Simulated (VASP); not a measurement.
## ZnH₁₂Cl₂O₆: molecular dynamics (part 1 of 6)

The run: molecular dynamics of ZnH₁₂Cl₂O₆ (disordered cell, 21 atoms in the cell). Method and program: Kohn-Sham DFT of a periodic cell, PBE, VASP PAW PBE potentials, recommended, no spin polarisation (VASP 6.6.1).

It belongs to a series of runs on one base structure; here: dynamics from the start.

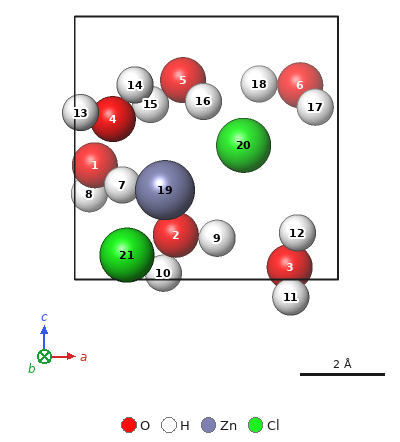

Fig. 1: The input geometry (spheres-only view of the cell of the calculation, along the b axis; atoms are numbered from 1 in the order of the input).

### INCAR
```
  PREC = Accurate
  ENCUT = 520
  EDIFF = 1E-5
  ISMEAR = -1
  SIGMA = 0.05
  LREAL = Auto
  LASPH = True
  NELM = 80
  ALGO = Fast
  ISIF = 2
  LWAVE = False
  LCHARG = True
  GGA = PE
  NBANDS = 53
  IBRION = 0
  NSW = 40
  POTIM = 0.5
  TEBEG = 1500.0
  TEEND = 1500.0
  ISYM = 0
  NELMIN = 4
  RANDOM_SEED = 437164 0 0
  MDALGO = 3
  LANGEVIN_GAMMA = 20 20 20 20
```

### KPOINTS
```
regular mesh
0
Gamma
  1 1 1
```

### POSCAR
```
ZnH12Cl2O6
1.0
    6.2658270000      0.0000000000      0.0000000000
    0.0000000000      6.2658270000      0.0000000000
    0.0000000000      0.0000000000      6.2658270000
O H Zn Cl
6 12 1 2
Direct
    0.0755996500      0.7155484900      0.4343967900
    0.3834550800      0.5249646600      0.1702547300
    0.8162165000      0.4879803700      0.0473136900
    0.1442240700      0.2257031300      0.6098812200
    0.4109434400      0.6847931900      0.7580607400
    0.8565871800      0.9257962900      0.7386310900
    0.1806667800      0.6263331700      0.3595245400
    0.0549589800      0.8293085400      0.3262639000
    0.5404465000      0.5400953800      0.1569900400
    0.3362732500      0.5651325200      0.0241351800
    0.8205194100      0.3826539600     -0.0665357300
    0.8459058300      0.4055815800      0.1774709700
    0.0214848400      0.1265644500      0.6348092800
    0.2284444400      0.2079797800      0.7399082000
    0.2873956600      0.7172698400      0.6656288000
    0.4886245400      0.5737700300      0.6768925400
    0.9134998200      0.8054799100      0.6552629700
    0.7002033500      0.9015989800      0.7434801500
    0.3423679800      0.2292519900      0.3397075000
    0.6411885000      0.3043663600      0.5102119300
    0.1976858000      0.0345696000      0.0928176900
```

Run on 1 thread of Intel Xeon (Emerald Rapids), 192 GiB of memory available, shared host.

Run as:
```bash
cat potpaw_PBE.64/O/POTCAR potpaw_PBE.64/H/POTCAR potpaw_PBE.64/Zn/POTCAR potpaw_PBE.64/Cl/POTCAR > POTCAR
mpirun -np 1 vasp_gam > vasp.out
```

### OSZICAR
```
N       E                     dE             d eps       ncg     rms          rms(c)
DAV:   1     0.785084418171E+03    0.78508E+03   -0.38184E+04   106   0.139E+03
DAV:   2    -0.677625267260E+00   -0.78576E+03   -0.73476E+03   130   0.358E+02
DAV:   3    -0.101167399018E+03   -0.10049E+03   -0.99542E+02   127   0.144E+02
DAV:   4    -0.104458882546E+03   -0.32915E+01   -0.32793E+01   124   0.285E+01
DAV:   5    -0.104510700323E+03   -0.51818E-01   -0.51744E-01   140   0.363E+00    0.196E+01
RMM:   6    -0.952455443838E+02    0.92652E+01   -0.25874E+01   106   0.197E+01    0.945E+00
RMM:   7    -0.952068871153E+02    0.38657E-01   -0.33457E+00   106   0.819E+00    0.524E+00
RMM:   8    -0.951564368481E+02    0.50450E-01   -0.65436E-01   106   0.420E+00    0.275E+00
RMM:   9    -0.951622698452E+02   -0.58330E-02   -0.24643E-01   106   0.282E+00    0.545E-01
RMM:  10    -0.951631595816E+02   -0.88974E-03   -0.90236E-02   107   0.109E+00    0.368E-01
RMM:  11    -0.951638651196E+02   -0.70554E-03   -0.12500E-02   109   0.573E-01    0.987E-02
RMM:  12    -0.951643863301E+02   -0.52121E-03   -0.39582E-03   108   0.268E-01    0.736E-02
RMM:  13    -0.951644165831E+02   -0.30253E-04   -0.12466E-03   110   0.133E-01    0.402E-02
RMM:  14    -0.951644463778E+02   -0.29795E-04   -0.30515E-04   105   0.672E-02    0.190E-02
RMM:  15    -0.951644443276E+02    0.20502E-05   -0.48092E-05    86   0.307E-02
      1 T=  1509. E= -.91067298E+02 F= -.95164444E+02 E0= -.95164444E+02  EK= 0.40971E+01 SP= 0.00E+00 SK= 0.00E+00
       N       E                     dE             d eps       ncg     rms          rms(c)
DAV:   1    -0.951093861213E+02    0.55060E-01   -0.49854E+00   116   0.103E+01    0.661E-01
RMM:   2    -0.951215277967E+02   -0.12142E-01   -0.12493E-01   106   0.164E+00    0.397E-01
RMM:   3    -0.951230234484E+02   -0.14957E-02   -0.13462E-02   106   0.592E-01    0.183E-01
RMM:   4    -0.951234791565E+02   -0.45571E-03   -0.31065E-03   107   0.285E-01    0.625E-02
RMM:   5    -0.951235200726E+02   -0.40916E-04   -0.70414E-04   108   0.138E-01    0.290E-02
RMM:   6    -0.951235353192E+02   -0.15247E-04   -0.19911E-04   104   0.700E-02    0.156E-02
RMM:   7    -0.951235382463E+02   -0.29271E-05   -0.53014E-05    95   0.352E-02
      2 T=  1515. E= -.91012437E+02 F= -.95123538E+02 E0= -.95123538E+02  EK= 0.41111E+01 SP= 0.00E+00 SK= 0.00E+00
       N       E                     dE             d eps       ncg     rms          rms(c)
DAV:   1    -0.949782573043E+02    0.14528E+00   -0.22702E-01   124   0.379E+00    0.253E-01
RMM:   2    -0.949849234577E+02   -0.66662E-02   -0.72554E-02   106   0.118E+00    0.127E-01
RMM:   3    -0.949854885556E+02   -0.56510E-03   -0.58081E-03   106   0.364E-01    0.105E-01
RMM:   4    -0.949855450168E+02   -0.56461E-04   -0.11979E-03   107   0.162E-01    0.512E-02
RMM:   5    -0.949855846831E+02   -0.39666E-04   -0.31607E-04   108   0.832E-02    0.227E-02
RMM:   6    -0.949855868113E+02   -0.21283E-05   -0.92828E-05    99   0.451E-02
      3 T=  1482. E= -.90962685E+02 F= -.94985587E+02 E0= -.94985587E+02  EK= 0.40229E+01 SP= 0.00E+00 SK= 0.00E+00
       N       E                     dE             d eps       ncg     rms          rms(c)
DAV:   1    -0.947879105640E+02    0.19767E+00   -0.21474E-01   124   0.370E+00    0.217E-01
RMM:   2    -0.947931397885E+02   -0.52292E-02   -0.56542E-02   106   0.110E+00    0.119E-01
RMM:   3    -0.947935076925E+02   -0.36790E-03   -0.38877E-03   106   0.322E-01    0.968E-02
RMM:   4    -0.947935330611E+02   -0.25369E-04   -0.78611E-04   106   0.141E-01    0.396E-02
RMM:   5    -0.947935529642E+02   -0.19903E-04   -0.16605E-04   104   0.687E-02    0.179E-02
RMM:   6    -0.947935520366E+02    0.92764E-06   -0.60496E-05    97   0.376E-02
      4 T=  1455. E= -.90845199E+02 F= -.94793552E+02 E0= -.94793552E+02  EK= 0.39484E+01 SP= 0.00E+00 SK= 0.00E+00
       N       E                     dE             d eps       ncg     rms          rms(c)
DAV:   1    -0.945826855208E+02    0.21087E+00   -0.12895E-01   124   0.331E+00    0.174E-01
RMM:   2    -0.945865919466E+02   -0.39064E-02   -0.41445E-02   106   0.984E-01    0.108E-01
RMM:   3    -0.945867998732E+02   -0.20793E-03   -0.26893E-03   106   0.287E-01    0.832E-02
RMM:   4    -0.945868081173E+02   -0.82441E-05   -0.50128E-04   106   0.122E-01    0.344E-02
RMM:   5    -0.945868177145E+02   -0.95972E-05   -0.97716E-05   104   0.573E-02
      5 T=  1368. E= -.90872501E+02 F= -.94586818E+02 E0= -.94586818E+02  EK= 0.37143E+01 SP= 0.00E+00 SK= 0.00E+00
       N       E                     dE             d eps       ncg     rms          rms(c)
DAV:   1    -0.943891931933E+02    0.19761E+00   -0.12318E-01   124   0.319E+00    0.203E-01
RMM:   2    -0.943932990660E+02   -0.41059E-02   -0.43585E-02   106   0.982E-01    0.116E-01
RMM:   3    -0.943934466168E+02   -0.14755E-03   -0.27214E-03   106   0.288E-01    0.903E-02
RMM:   4    -0.943934370167E+02    0.96001E-05   -0.56222E-04   105   0.129E-01    0.474E-02
RMM:   5    -0.943934396275E+02   -0.26108E-05   -0.11962E-04   104   0.671E-02    0.245E-02
RMM:   6    -0.943934435837E+02   -0.39561E-05   -0.46792E-05    95   0.328E-02
      6 T=  1255. E= -.90987639E+02 F= -.94393444E+02 E0= -.94393444E+02  EK= 0.34058E+01 SP= 0.00E+00 SK= 0.00E+00
       N       E                     dE             d eps       ncg     rms          rms(c)
DAV:   1    -0.942277682566E+02    0.16567E+00   -0.16140E-01   116   0.334E+00    0.175E-01
RMM:   2    -0.942320963878E+02   -0.43281E-02   -0.44899E-02   106   0.101E+00    0.112E-01
RMM:   3    -0.942322816210E+02   -0.18523E-03   -0.27363E-03   106   0.292E-01    0.913E-02
RMM:   4    -0.942322672243E+02    0.14397E-04   -0.57136E-04   105   0.131E-01    0.422E-02
RMM:   5    -0.942322723066E+02   -0.50823E-05   -0.11596E-04   104   0.663E-02    0.216E-02
RMM:   6    -0.942322748953E+02   -0.25887E-05   -0.37810E-05    87   0.304E-02
      7 T=  1216. E= -.90931730E+02 F= -.94232275E+02 E0= -.94232275E+02  EK= 0.33005E+01 SP= 0.00E+00 SK= 0.00E+00
       N       E                     dE             d eps       ncg     rms          rms(c)
DAV:   1    -0.940775855359E+02    0.15469E+00   -0.11616E-01   116   0.319E+00    0.194E-01
RMM:   2    -0.940816770916E+02   -0.40916E-02   -0.43988E-02   106   0.994E-01    0.118E-01
RMM:   3    -0.940818394175E+02   -0.16233E-03   -0.27083E-03   106   0.289E-01    0.947E-02
RMM:   4    -0.940818183884E+02    0.21029E-04   -0.54551E-04   106   0.132E-01    0.505E-02
RMM:   5    -0.940818217917E+02   -0.34033E-05   -0.12494E-04   104   0.689E-02    0.236E-02
RMM:   6    -0.940818220157E+02   -0.22398E-06   -0.42537E-05    96   0.328E-02
      8 T=  1231. E= -.90741258E+02 F= -.94081822E+02 E0= -.94081822E+02  EK= 0.33406E+01 SP= 0.00E+00 SK= 0.00E+00
       N       E                     dE             d eps       ncg     rms          rms(c)
DAV:   1    -0.939338915562E+02    0.14793E+00   -0.17512E-01   132   0.340E+00    0.214E-01
RMM:   2    -0.939379517173E+02   -0.40602E-02   -0.44255E-02   106   0.103E+00    0.113E-01
RMM:   3    -0.939381573511E+02   -0.20563E-03   -0.28531E-03   106   0.305E-01    0.863E-02
RMM:   4    -0.939381603857E+02   -0.30347E-05   -0.54589E-04   106   0.139E-01    0.522E-02
RMM:   5    -0.939381705760E+02   -0.10190E-04   -0.16430E-04   104   0.763E-02    0.212E-02
RMM:   6    -0.939381722733E+02   -0.16973E-05   -0.40394E-05    94   0.330E-02
      9 T=  1231. E= -.90596200E+02 F= -.93938172E+02 E0= -.93938172E+02  EK= 0.33420E+01 SP= 0.00E+00 SK= 0.00E+00
       N       E                     dE             d eps       ncg     rms          rms(c)
DAV:   1    -0.938236092335E+02    0.11456E+00   -0.14594E-01   124   0.302E+00    0.187E-01
RMM:   2    -0.938267640842E+02   -0.31549E-02   -0.35057E-02   106   0.890E-01    0.875E-02
RMM:   3    -0.938269342261E+02   -0.17014E-03   -0.21615E-03   106   0.263E-01    0.702E-02
RMM:   4    -0.938269211701E+02    0.13056E-04   -0.35806E-04   106   0.110E-01    0.411E-02
RMM:   5    -0.938269259075E+02   -0.47374E-05   -0.11405E-04   104   0.598E-02    0.168E-02
RMM:   6    -0.938269247205E+02    0.11871E-05   -0.29065E-05    81   0.277E-02
     10 T=  1197. E= -.90576869E+02 F= -.93826925E+02 E0= -.93826925E+02  EK= 0.32501E+01 SP= 0.00E+00 SK= 0.00E+00
       N       E                     dE             d eps       ncg     rms          rms(c)
DAV:   1    -0.937319500024E+02    0.94976E-01   -0.11142E-01   116   0.284E+00    0.174E-01
RMM:   2    -0.937348828110E+02   -0.29328E-02   -0.31938E-02   106   0.856E-01    0.801E-02
RMM:   3    -0.937350482717E+02   -0.16546E-03   -0.19567E-03   106   0.250E-01    0.647E-02
RMM:   4    -0.937350475622E+02    0.70952E-06   -0.31153E-04   104   0.104E-01    0.424E-02
RMM:   5    -0.937350522052E+02   -0.46429E-05   -0.10769E-04   104   0.570E-02    0.164E-02
RMM:   6    -0.937350524934E+02   -0.28822E-06   -0.23963E-05    74   0.256E-02
     11 T=  1172. E= -.90554420E+02 F= -.93735052E+02 E0= -.93735052E+02  EK= 0.31806E+01 SP= 0.00E+00 SK= 0.00E+00
       N       E                     dE             d eps       ncg     rms          rms(c)
DAV:   1    -0.936688904742E+02    0.66162E-01   -0.12650E-01   116   0.289E+00    0.171E-01
RMM:   2    -0.936720434107E+02   -0.31529E-02   -0.32919E-02   106   0.858E-01    0.890E-02
RMM:   3    -0.936722081479E+02   -0.16474E-03   -0.20549E-03   106   0.254E-01    0.698E-02
RMM:   4    -0.936722120235E+02   -0.38756E-05   -0.36719E-04   105   0.110E-01    0.420E-02
RMM:   5    -0.936722199403E+02   -0.79168E-05   -0.10600E-04   104   0.602E-02    0.170E-02
RMM:   6    -0.936722221573E+02   -0.22170E-05   -0.28060E-05    78   0.271E-02
     12 T=  1143. E= -.90570199E+02 F= -.93672222E+02 E0= -.93672222E+02  EK= 0.31020E+01 SP= 0.00E+00 SK= 0.00E+00
       N       E                     dE             d eps       ncg     rms          rms(c)
DAV:   1    -0.936213269829E+02    0.50893E-01   -0.12791E-01   116   0.277E+00    0.175E-01
RMM:   2    -0.936242560246E+02   -0.29290E-02   -0.31535E-02   106   0.844E-01    0.781E-02
RMM:   3    -0.936244038819E+02   -0.14786E-03   -0.19499E-03   106   0.243E-01    0.623E-02
RMM:   4    -0.936244037424E+02    0.13958E-06   -0.31180E-04   105   0.986E-02    0.353E-02
RMM:   5    -0.936244078823E+02   -0.41400E-05   -0.90260E-05   104   0.539E-02
     13 T=  1095. E= -.90653106E+02 F= -.93624408E+02 E0= -.93624408E+02  EK= 0.29713E+01 SP= 0.00E+00 SK= 0.00E+00
       N       E                     dE             d eps       ncg     rms          rms(c)
DAV:   1    -0.936137138120E+02    0.10690E-01   -0.70099E-02   124   0.242E+00    0.145E-01
RMM:   2    -0.936158467474E+02   -0.21329E-02   -0.22762E-02   106   0.710E-01    0.669E-02
RMM:   3    -0.936159482607E+02   -0.10151E-03   -0.13779E-03   106   0.210E-01    0.576E-02
RMM:   4    -0.936159326545E+02    0.15606E-04   -0.22386E-04   104   0.814E-02    0.324E-02
RMM:   5    -0.936159324410E+02    0.21355E-06   -0.56595E-05   104   0.417E-02
     14 T=  1016. E= -.90858665E+02 F= -.93615932E+02 E0= -.93615932E+02  EK= 0.27573E+01 SP= 0.00E+00 SK= 0.00E+00
       N       E                     dE             d eps       ncg     rms          rms(c)
DAV:   1    -0.936665745709E+02   -0.50642E-01   -0.10891E-01   116   0.255E+00    0.168E-01
RMM:   2    -0.936690942476E+02   -0.25197E-02   -0.27283E-02   106   0.777E-01    0.814E-02
RMM:   3    -0.936692252716E+02   -0.13102E-03   -0.17048E-03   106   0.227E-01    0.678E-02
RMM:   4    -0.936692193889E+02    0.58827E-05   -0.28898E-04   104   0.898E-02    0.294E-02
RMM:   5    -0.936692224702E+02   -0.30813E-05   -0.54224E-05    99   0.409E-02
     15 T=   958. E= -.91069387E+02 F= -.93669222E+02 E0= -.93669222E+02  EK= 0.25998E+01 SP= 0.00E+00 SK= 0.00E+00
       N       E                     dE             d eps       ncg     rms          rms(c)
DAV:   1    -0.937784930712E+02   -0.10927E+00   -0.11267E-01   116   0.264E+00    0.148E-01
RMM:   2    -0.937809269558E+02   -0.24339E-02   -0.26224E-02   106   0.755E-01    0.818E-02
RMM:   3    -0.937810403805E+02   -0.11342E-03   -0.18215E-03   106   0.236E-01    0.643E-02
RMM:   4    -0.937810197847E+02    0.20596E-04   -0.33459E-04   105   0.102E-01    0.347E-02
RMM:   5    -0.937810201822E+02   -0.39746E-06   -0.78056E-05   104   0.531E-02
     16 T=   957. E= -.91184622E+02 F= -.93781020E+02 E0= -.93781020E+02  EK= 0.25964E+01 SP= 0.00E+00 SK= 0.00E+00
       N       E                     dE             d eps       ncg     rms          rms(c)
DAV:   1    -0.939036623155E+02   -0.12264E+00   -0.14579E-01   116   0.295E+00    0.181E-01
RMM:   2    -0.939067895237E+02   -0.31272E-02   -0.32413E-02   106   0.835E-01    0.928E-02
RMM:   3    -0.939069641084E+02   -0.17458E-03   -0.20917E-03   106   0.250E-01    0.804E-02
RMM:   4    -0.939069513918E+02    0.12717E-04   -0.36616E-04   106   0.992E-02    0.360E-02
RMM:   5    -0.939069547524E+02   -0.33606E-05   -0.61660E-05   103   0.430E-02
     17 T=  1006. E= -.91175145E+02 F= -.93906955E+02 E0= -.93906955E+02  EK= 0.27318E+01 SP= 0.00E+00 SK= 0.00E+00
       N       E                     dE             d eps       ncg     rms          rms(c)
DAV:   1    -0.940367571698E+02   -0.12981E+00   -0.19365E-01   124   0.311E+00    0.199E-01
RMM:   2    -0.940402178822E+02   -0.34607E-02   -0.37218E-02   106   0.888E-01    0.113E-01
RMM:   3    -0.940403224462E+02   -0.10456E-03   -0.25036E-03   106   0.271E-01    0.901E-02
RMM:   4    -0.940402794776E+02    0.42969E-04   -0.58238E-04   104   0.120E-01    0.366E-02
RMM:   5    -0.940402794936E+02   -0.15997E-07   -0.73891E-05   103   0.486E-02
     18 T=  1110. E= -.91027948E+02 F= -.94040279E+02 E0= -.94040279E+02  EK= 0.30123E+01 SP= 0.00E+00 SK= 0.00E+00
       N       E                     dE             d eps       ncg     rms          rms(c)
DAV:   1    -0.941127910451E+02   -0.72512E-01   -0.10525E-01   116   0.288E+00    0.158E-01
RMM:   2    -0.941162760587E+02   -0.34850E-02   -0.35929E-02   106   0.875E-01    0.853E-02
RMM:   3    -0.941165062784E+02   -0.23022E-03   -0.25084E-03   106   0.268E-01    0.795E-02
RMM:   4    -0.941164915185E+02    0.14760E-04   -0.39316E-04   105   0.104E-01    0.454E-02
RMM:   5    -0.941164977266E+02   -0.62081E-05   -0.96509E-05   102   0.524E-02
     19 T=  1173. E= -.90931865E+02 F= -.94116498E+02 E0= -.94116498E+02  EK= 0.31846E+01 SP= 0.00E+00 SK= 0.00E+00
       N       E                     dE             d eps       ncg     rms          rms(c)
DAV:   1    -0.941161371144E+02    0.35440E-03   -0.12411E-01   116   0.292E+00    0.176E-01
RMM:   2    -0.941194582149E+02   -0.33211E-02   -0.35227E-02   106   0.878E-01    0.956E-02
RMM:   3    -0.941196463375E+02   -0.18812E-03   -0.22685E-03   106   0.256E-01    0.804E-02
RMM:   4    -0.941196409772E+02    0.53602E-05   -0.40696E-04   104   0.103E-01    0.388E-02
RMM:   5    -0.941196509390E+02   -0.99617E-05   -0.82693E-05   101   0.490E-02
     20 T=  1184. E= -.90906989E+02 F= -.94119651E+02 E0= -.94119651E+02  EK= 0.32127E+01 SP= 0.00E+00 SK= 0.00E+00
       N       E                     dE             d eps       ncg     rms          rms(c)
DAV:   1    -0.940529585894E+02    0.66682E-01   -0.13246E-01   132   0.299E+00    0.199E-01
RMM:   2    -0.940565564233E+02   -0.35978E-02   -0.37805E-02   106   0.906E-01    0.115E-01
RMM:   3    -0.940567117599E+02   -0.15534E-03   -0.26111E-03   106   0.277E-01    0.939E-02
```

Cost: the PBE dynamics run behind this (21 atoms in its input) took 5.9 min of wall time on one MPI rank of Intel Xeon Platinum 8559C (Emerald Rapids). The machine was shared, so the time is rough.
